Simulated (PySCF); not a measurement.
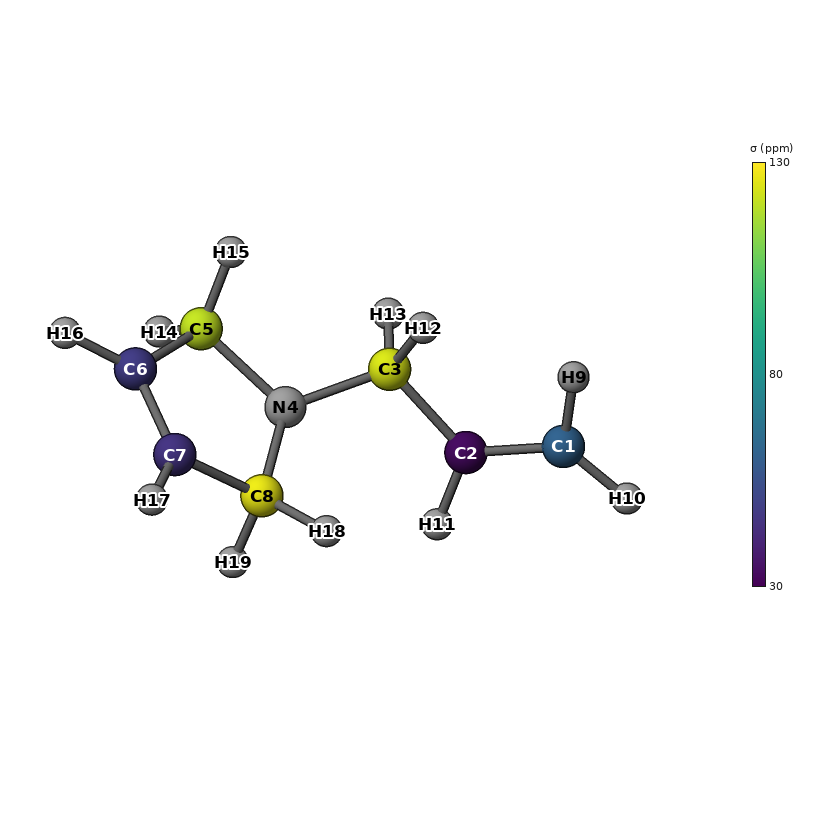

Atoms are coloured by their isotropic NMR shieldings (C only, the others grey). Geometry: a frame of a GFN2-xTB molecular-dynamics simulation, not a minimum. Properties computed with GIAO PBE0/pcSseg-1 NMR shielding, non-relativistic, gas phase (PySCF 2.14.0).

### Which C atom is the most shielded (lowest chemical shift)?

C8 (126.1 ppm).

### Which C atom is the least shielded (highest chemical shift)?

C2 (33.4 ppm).

### How wide is the range of C shifts?

92.7 ppm.

Give the isotropic NMR shieldings of the C atoms atom by atom.

```
atom  σ (ppm)
  C1     61.3
  C2     33.4
  C3    123.7
  C5    120.4
  C6     48.2
  C7     45.4
  C8    126.1
```

The PBE0/pcSseg-1 NMR shielding run behind this (19 atoms in its input) took 77 s of wall time on one thread (processor not recorded).
